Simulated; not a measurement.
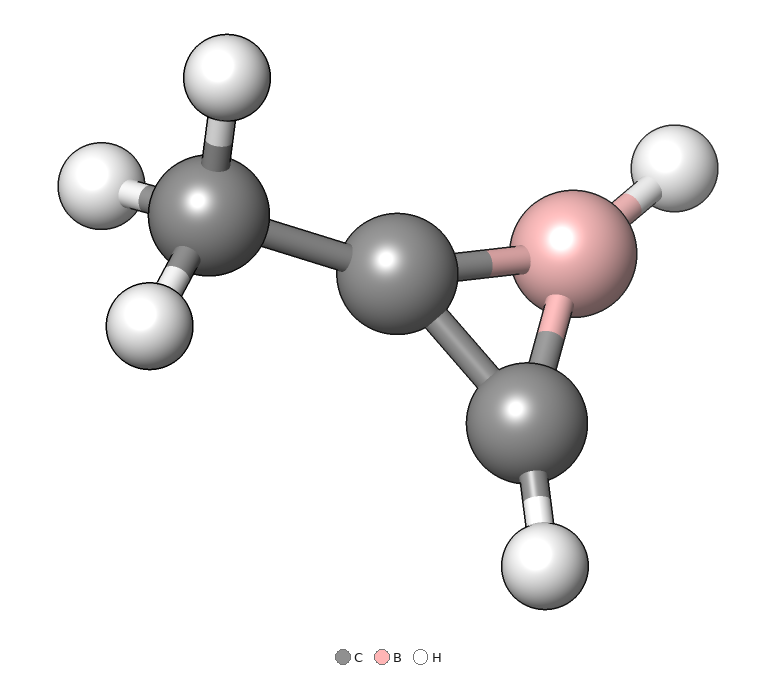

Computed geometry: PBE0-D4/def2-TZVP optimisation. No frequency run is at hand to confirm it as a minimum. Level of theory: RKS PBE0-D4/def2-TZVPP.

What does the calculation give?

The species is C3H5B.
- HOMO energy (Kohn–Sham orbital): −7.69 eV
- LUMO energy (Kohn–Sham orbital): 0.15 eV
- HOMO–LUMO gap: 7.83 eV
- dispersion correction: −11.1 kJ/mol

Timing: the PBE0-D4/def2-TZVPP run behind this (9 atoms in its input) took 3.3 s of wall time on 2 threads of Arm Neoverse V1. The host was shared with other jobs. The program was a development build.
